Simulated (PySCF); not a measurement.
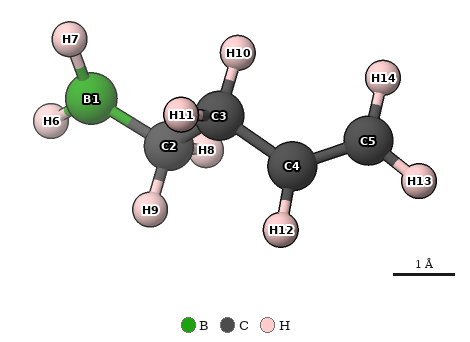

**Figure 1.** The structure as given in the input (ball-and-stick view, seen at a tilt; atoms are numbered from 1 in the order of the input). Bond lengths as drawn: B–C 1.56 Å, B–H 1.21 Å, C–C 1.33 to 1.53 Å and C–H 1.09 to 1.11 Å.

# C$_{4}$H$_{9}$B: one change and its effect

System: C$_{4}$H$_{9}$B, SMILES BCCC=C.
Method of run 1: GIAO PBE0/6-31G NMR shielding, non-relativistic, gas phase (PySCF 2.14.0).

The geometry comes from this level: PBE0-D3(BJ)/def2-SVP. Text and figures count atoms from 1; the logs count them from 0 in places.

Input, run 1:
```
{"job": {"kind": "nmr", "xc": "PBE0", "basis": "6-31G", "pop": true}, "charge": 0, "multiplicity": 1}
B     -2.277650     0.625175     0.645304
C     -1.107863     0.018943    -0.182855
C      0.257648    -0.137042     0.489187
C      1.297953    -0.726487    -0.410093
C      2.436158    -0.132817    -0.771863
H     -3.362374     0.769540     0.125750
H     -2.144204     0.962889     1.802269
H     -1.022095     0.627369    -1.106906
H     -1.472250    -0.952538    -0.577917
H      0.604321     0.840152     0.864019
H      0.141635    -0.780459     1.380197
H      1.075331    -1.726521    -0.807559
H      3.148916    -0.619515    -1.442839
H      2.699542     0.865295    -0.405583
```

The first line tells a small driver script what to run in PySCF; the rest is the geometry in Å.

Command:
```bash
OMP_NUM_THREADS=1 python <driver script> task.json out
```

Hardware: 1 CPU thread, shared host.

Output (run 1):
```
coarse grid: 11016 points
cycle   1  E = -182.3652262794  dE =  2.488e-01  |g| = 3.432e-01  |ddm| = 3.112e+00
cycle   2  E = -182.3683640363  dE = -3.138e-03  |g| = 3.341e-01  |ddm| = 7.273e-01
cycle   3  E = -182.3996311076  dE = -3.127e-02  |g| = 2.306e-02  |ddm| = 3.778e-01
cycle   4  E = -182.3997418142  dE = -1.107e-04  |g| = 1.311e-02  |ddm| = 4.233e-02
cycle   5  E = -182.3997881273  dE = -4.631e-05  |g| = 2.725e-03  |ddm| = 1.466e-02
cycle   6  E = -182.3997899003  dE = -1.773e-06  |g| = 1.206e-03  |ddm| = 3.626e-03
final grid: 104392 points
cycle   7  E = -182.3595850125  dE = -1.388e-05  |g| = 6.284e-03  |ddm| = 1.784e-02
cycle   8  E = -182.3595840072  dE =  1.005e-06  |g| = 6.721e-03  |ddm| = 1.360e-02
cycle   9  E = -182.3595962683  dE = -1.226e-05  |g| = 7.282e-04  |ddm| = 6.683e-03
cycle  10  E = -182.3595964089  dE = -1.406e-07  |g| = 1.619e-04  |ddm| = 7.731e-04
cycle  11  E = -182.3595964157  dE = -6.784e-09  |g| = 4.634e-05  |ddm| = 2.010e-04
cycle  12  E = -182.3595964163  dE = -5.768e-10  |g| = 1.042e-05  |ddm| = 5.667e-05
converged SCF energy = -182.3595964163

GIAO shielding tensors (ppm)
atom      isotropic    diamagn.    paramagn.     s11        s22        s33       span
  0 B       29.654     193.770    -164.117    -42.368     -3.503    134.832    177.200
  1 C      164.144     245.574     -81.431    130.810    178.218    183.403     52.592
  2 C      164.383     244.018     -79.635    146.109    160.183    186.855     40.747
  3 C       61.654     253.197    -191.544    -50.545     66.984    168.522    219.067
  4 C       85.393     256.746    -171.353    -15.287    102.730    168.736    184.023
  5 H       23.917      29.201      -5.285     16.931     26.382     28.437     11.505
  6 H       23.772      29.553      -5.781     15.974     27.277     28.064     12.090
  7 H       30.547      29.706       0.841     25.867     30.091     35.683      9.817
  8 H       30.464      29.787       0.677     25.868     29.738     35.786      9.918
  9 H       30.003      31.995      -1.993     26.267     29.578     34.163      7.896
 10 H       29.810      30.626      -0.816     26.151     28.366     34.913      8.763
 11 H       26.233      30.135      -3.902     24.575     25.620     28.505      3.930
 12 H       27.215      29.048      -1.832     24.542     26.468     30.636      6.095
 13 H       27.044      31.619      -4.575     24.078     26.504     30.550      6.472
```

For run 2 the input was changed thus:
```diff
-"basis": "6-31G"
+"basis": "STO-3G"
```

How does run 2 compare with run 1?

The total energy of run 2 is 1340.9 kcal/mol higher, which measures the change of settings and not a stability. The HOMO goes from −7.14 to −5.58 eV. The LUMO goes from −1.00 to 1.67 eV. The dipole moment goes from 0.47 to 0.37 D. Of all shieldings, the largest change is that of C4, by +58.6 ppm. The number of SCF iterations is the same. The basis functions go from 63 to 34.

Output (run 2):
```
coarse grid: 11016 points
cycle   1  E = -180.2230323484  dE =  2.154e-01  |g| = 1.982e-01  |ddm| = 4.443e+00
cycle   2  E = -180.2313230027  dE = -8.291e-03  |g| = 1.321e-01  |ddm| = 4.704e-01
cycle   3  E = -180.2367428506  dE = -5.420e-03  |g| = 1.866e-02  |ddm| = 1.900e-01
cycle   4  E = -180.2367997599  dE = -5.691e-05  |g| = 1.279e-02  |ddm| = 3.542e-02
cycle   5  E = -180.2368453709  dE = -4.561e-05  |g| = 3.768e-03  |ddm| = 1.814e-02
cycle   6  E = -180.2368498193  dE = -4.448e-06  |g| = 1.909e-04  |ddm| = 4.839e-03
final grid: 104392 points
cycle   7  E = -180.2227901971  dE = -7.043e-06  |g| = 3.044e-03  |ddm| = 1.233e-02
cycle   8  E = -180.2227913157  dE = -1.119e-06  |g| = 2.501e-03  |ddm| = 7.477e-03
cycle   9  E = -180.2227931529  dE = -1.837e-06  |g| = 7.152e-04  |ddm| = 3.677e-03
cycle  10  E = -180.2227933081  dE = -1.552e-07  |g| = 8.267e-05  |ddm| = 8.891e-04
cycle  11  E = -180.2227933102  dE = -2.123e-09  |g| = 8.441e-06  |ddm| = 1.141e-04
cycle  12  E = -180.2227933102  dE = -2.103e-11  |g| = 1.529e-06  |ddm| = 1.212e-05
converged SCF energy = -180.2227933102

GIAO shielding tensors (ppm)
atom      isotropic    diamagn.    paramagn.     s11        s22        s33       span
  0 B       36.434     195.314    -158.880    -40.431     -2.473    152.205    192.636
  1 C      207.721     243.241     -35.520    187.044    215.448    220.672     33.628
  2 C      202.641     245.358     -42.717    188.232    203.222    216.468     28.235
  3 C      120.298     252.410    -132.112     29.547    123.930    207.419    177.872
  4 C      129.352     252.991    -123.638     38.666    140.346    209.045    170.380
  5 H       25.058      29.611      -4.553     18.666     27.900     28.607      9.941
  6 H       25.160      30.590      -5.430     17.784     28.264     29.433     11.649
  7 H       31.200      31.249      -0.049     25.614     29.799     38.186     12.572
  8 H       31.061      30.783       0.278     25.511     29.398     38.273     12.762
  9 H       30.570      33.514      -2.944     25.677     29.255     36.776     11.099
 10 H       30.764      31.705      -0.942     26.291     27.989     38.011     11.720
 11 H       27.223      31.554      -4.332     25.145     27.190     29.333      4.188
 12 H       27.375      29.432      -2.057     24.716     26.088     31.321      6.605
 13 H       27.577      31.759      -4.182     24.389     26.225     32.116      7.727
```

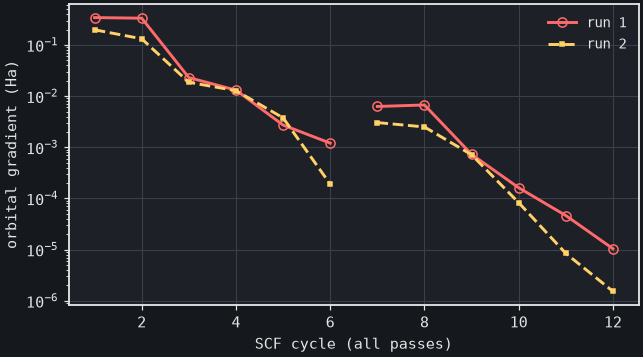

**Figure 2.** Convergence of the two runs: orbital gradient against the SCF cycle. A break in a curve parts two SCF passes (coarse and final grid). Run 1 takes 12 cycles in all, and run 2 takes 12.

The two runs side by side:

| quantity | run 1 | run 2 |
| --- | --- | --- |
| outcome | converged | converged |
| total energy (hartree) | −182.359596 | −180.222793 |
| HOMO (eV) | −7.14 | −5.58 |
| LUMO (eV) | −1.00 | 1.67 |
| dipole moment (D) | 0.47 | 0.37 |
| shielding of B1 (ppm) | 29.7 | 36.4 |
| shielding of C2 (ppm) | 164.1 | 207.7 |
| shielding of C3 (ppm) | 164.4 | 202.6 |
| shielding of C4 (ppm) | 61.7 | 120.3 |
| shielding of C5 (ppm) | 85.4 | 129.4 |
| shielding of H6 (ppm) | 23.9 | 25.1 |
| shielding of H7 (ppm) | 23.8 | 25.2 |
| SCF iterations | 12 | 12 |
| basis functions | 63 | 34 |
| wall time (shared host) | 3.4 s | 1.9 s |

Hardware for the timed runs behind this: one thread of Intel Xeon 6975P-C. The machines were shared with other jobs.
